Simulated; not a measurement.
# How AlP(110) slab, H on both faces changes with atomic planes

How do forces, levels, charges and cost change as the structure grows and the share of atoms at its surface or edge shifts?

Computed with an electronic-structure code: Kohn-Sham DFT, PBE, PAW (set soft_2). Every run is a single point, with the atoms held where the recipe put them (cutoff of the plane-wave runs 420 eV, gaussian smearing of 0.025 eV).

First member: zinc-blende AlP (a = 5.463 Å), (110) slab of 2 atomic planes, 6 x 4 surface cells, H on the broken bonds of both faces, 12 Å of vacuum; displaced by a Gaussian of 0.02 Å.

Last member: zinc-blende AlP (a = 5.463 Å), (110) slab of 4 atomic planes, 6 x 4 surface cells, H on the broken bonds of both faces, 12 Å of vacuum; displaced by a Gaussian of 0.02 Å.

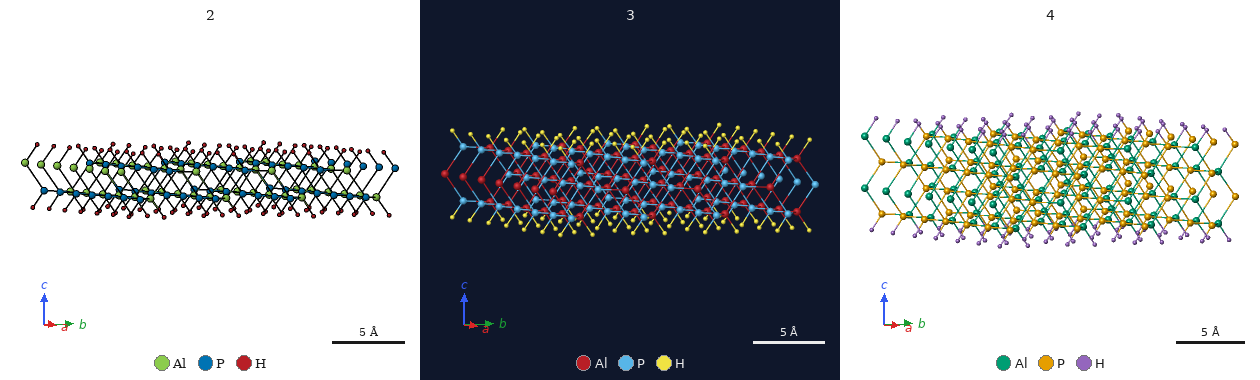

Three members of the series, labelled by atomic planes. Some periodic images of atoms are drawn too. Bonds to atoms that aren't drawn are left out.

The members:

| atomic planes | reduced formula | atoms | valence electrons | k-mesh | basis |
| --- | --- | --- | --- | --- | --- |
| 2 | AlPH2 | 192 | 480 | 1×1×1 | plane waves |
| 3 | Al3P3H4 | 240 | 672 | 1×1×1 | plane waves |
| 4 | AlPH | 288 | 864 | 1×1×1 | support functions |

The input of the first member, without its atom lines; other members have their own cell and atoms, and may differ in mesh, basis and outputs:

```yaml
crystal:
  lattice:
    - [23.17755, 0.0, 0.0]
    - [0.0, 21.852, 0.0]
    - [0.0, 0.0, 16.51159]
  atoms:
    [... 192 lines ...]
kpoints:
  mp_grid: { grid: [1, 1, 1] }
hamiltonian:
  xc: pbe
scf:
  occupations: { method: gaussian, width: 0.025 }
output:
  forces: true
  populations: true
  dos:
    method: { smearing: { sigma: 0.08 } }
    de: 0.1
    projected: { site_lists: { Al: [Al], H: [H], P: [P] } }
  eigenvalues: true
  write_density: true
  write_potential: true
  volumetric_format: npy
```

Results; charges are mean Löwdin charges in e:

| atomic planes | r.m.s. force (eV/Å) | gap (eV) | q(P) | q(Al) | q(H) |
| --- | --- | --- | --- | --- | --- |
| 2 | 0.393 | 3.26 | -0.17 | +0.41 | -0.06 |
| 3 | 0.397 | 2.59 | -0.22 | +0.41 | -0.06 |
| 4 | 0.379 | 2.30 | - | - | - |

The gap is that between the highest filled and lowest empty Kohn-Sham level on the run's k-points; surface or edge levels can set it, and semilocal functionals tend to put gaps under measured ones. The projection misses up to 0.032 e an atom, so the charges add up to more than the cell's charge. Löwdin charges hang on the projection basis and can even invert the polarity of covalent bonds. Each mean runs over all atoms of an element, whatever their surroundings.

Bonds in each cell, which the recipe sets and DFT didn't move; cutoffs follow each cell's own g(r) within set bounds (mean length in Å, and neighbours of the second kind about the first):

| atomic planes | Al-P length | Al-P count | Al-H length | Al-H count |
| --- | --- | --- | --- | --- |
| 2 | 2.367 | 3.00 | 1.577 | 1.00 |
| 3 | 2.364 | 3.33 | 1.585 | 0.67 |
| 4 | 2.366 | 3.50 | 1.586 | 0.50 |

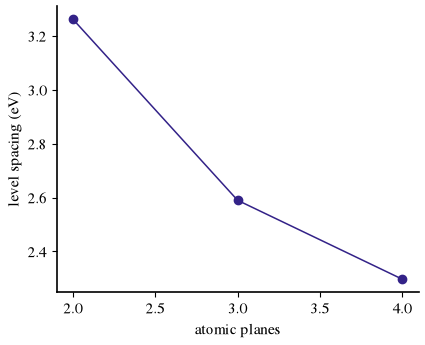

Results against atomic planes.

Cost on 8 threads of Arm Neoverse V2, shared host:

| atomic planes | atoms | basis | k-mesh | SCF cycles | time | host memory (GiB) | Δ force from the first basis (meV/Å) |
| --- | --- | --- | --- | --- | --- | --- | --- |
| 2 | 192 | plane waves | 1×1×1 | 8 | 80 s | 9.5 | - |
| 2 | 192 | support functions | 1×1×1 | 14 | 1.8 min | 7.5 | 2.0 |
| 3 | 240 | plane waves | 1×1×1 | 9 | 2.4 min | 12 | - |
| 3 | 240 | support functions | 1×1×1 | 15 | 2.3 min | 7.7 | 1.7 |
| 4 | 288 | support functions | 1×1×1 | 15 | 2.5 min | 8.5 | - |

Times include the outputs that each run asked for, on hosts shared with other jobs.

What the series shows: The gap goes steadily from 3.26 eV at 2 to 2.3 eV at 4 planes. Support functions take 0.99 to 1.3 times the wall time of plane waves (the times hold unlike extra outputs; shared hosts, so rough). The composition changes with the cut, as the formulas show, and that bears on charges and levels too.

**Limits.** Beside vacuum, support functions can miss their usual error bounds without a warning. Caps of real hydrogen don't mimic the fractional bonds of a polar compound, so surface states and strained caps may belong to the model. The random displacements of the recipe add to the forces of every member.

[Logs are printed without paths, hosts, clocks, repeated set-up lines and the standing remarks that a program may print on its own settings, such as how far it seeks lower states.]

[Hosts, paths, dates, database ids (printed as entryN), source tags and the programs' standing remarks are cut or masked in the printed files.]
